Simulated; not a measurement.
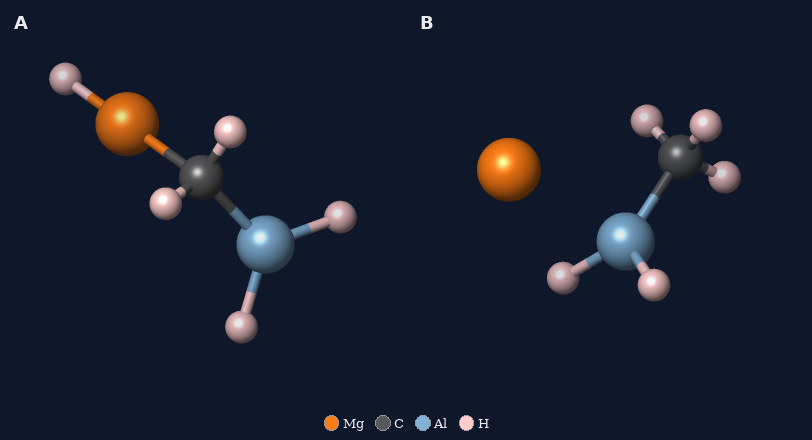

2 stationary structures of one formula. Geometries: PBE0-D4/def2-TZVP. Electronic energies: RHF-CCSD(T) (frozen core)/def2-TZVPP, without zero-point energy. No frequency run is at hand to confirm each as a minimum. Each is one conformer, not always the lowest.

### Which is lowest in energy, and by how much?

B is lowest (Cs); A lies 0.370 eV above it (Cs).

Give E(B) − E(A) in eV at these levels too: PBE0-D4/def2-TZVPP; PBE-D4/def2-TZVPP; PBE0-D4/def2-TZVP; ωB97M-V/def2-TZVPP; B3LYP-D4/def2-TZVPP; RHF-CCSD(T) (frozen core)/def2-TZVPP; r2SCAN-D4/def2-TZVPP.

```json
{"level": "PBE0-D4/def2-TZVPP", "E(B) − E(A) (eV)": "−0.475"}
{"level": "PBE-D4/def2-TZVPP", "E(B) − E(A) (eV)": "−0.510"}
{"level": "PBE0-D4/def2-TZVP", "E(B) − E(A) (eV)": "−0.470"}
{"level": "ωB97M-V/def2-TZVPP", "E(B) − E(A) (eV)": "−0.428"}
{"level": "B3LYP-D4/def2-TZVPP", "E(B) − E(A) (eV)": "−0.449"}
{"level": "RHF-CCSD(T) (frozen core)/def2-TZVPP", "E(B) − E(A) (eV)": "−0.370"}
{"level": "r2SCAN-D4/def2-TZVPP", "E(B) − E(A) (eV)": "−0.268"}
```

Cost: 14 timed runs behind this (inputs of 8 atoms) took 1.7 to 37 s of wall time each (median 3.2 s), on 2 threads of Arm Neoverse V2. Of these: PBE-D4/def2-TZVPP (2 runs), 1.7 s each; PBE0-D4/def2-TZVP relaxation, 37 s. Each time covers all that its run computed. The hosts were shared with other jobs. The program was a development build.
